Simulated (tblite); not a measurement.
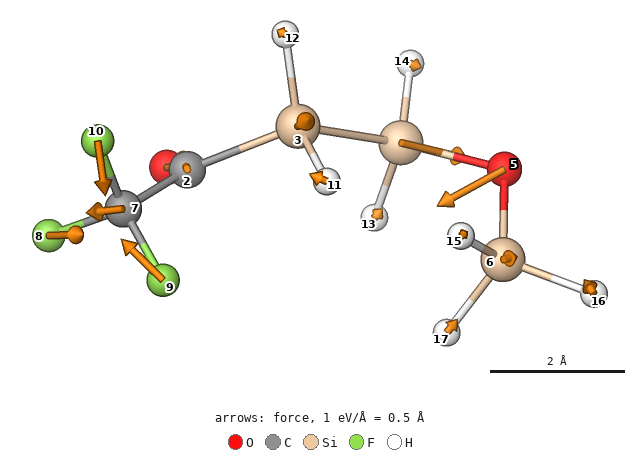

Starting geometry of C2H7F3O2Si3 with the computed forces as orange arrows. Style: ball-and-stick. Shown from a free direction.

The calculation used GFN2-xTB geometry optimisation, gas phase in tblite. 

### Is this structure relaxed? If not, where do the atoms go?

It isn't relaxed: the largest force vector, on a C atom, is 3.18 eV/Å. The final displacements have little in common with the starting forces (cosine between the two patterns 0.21). An O atom moves most after the best rigid fit: 1.86 Å. By element the largest moves are O 1.86 Å, H 1.57 Å, F 1.49 Å, Si 0.87 Å, C 0.84 Å. Among the contacts that change: Si–Si 2.857 → 3.219 Å, Si–Si 2.208 → 2.320 Å, O–Si 1.713 → 1.616 Å, C–F 1.397 → 1.332 Å. Among the angles between lasting bonds that change: Si–O–Si 113.0° → 166.2°, Si–Si–H 106.5° → 117.5°, C–C–F 106.0° → 115.6°. Among other motions, groups turn about C–Si by about 60°, Si–Si by about 20°. The energy falls by 1.351 eV in 223 geometry steps. Cost: 9.2 s on 1 thread of Intel(R) Xeon(R) Processor @ 2.50GHz (shared host).
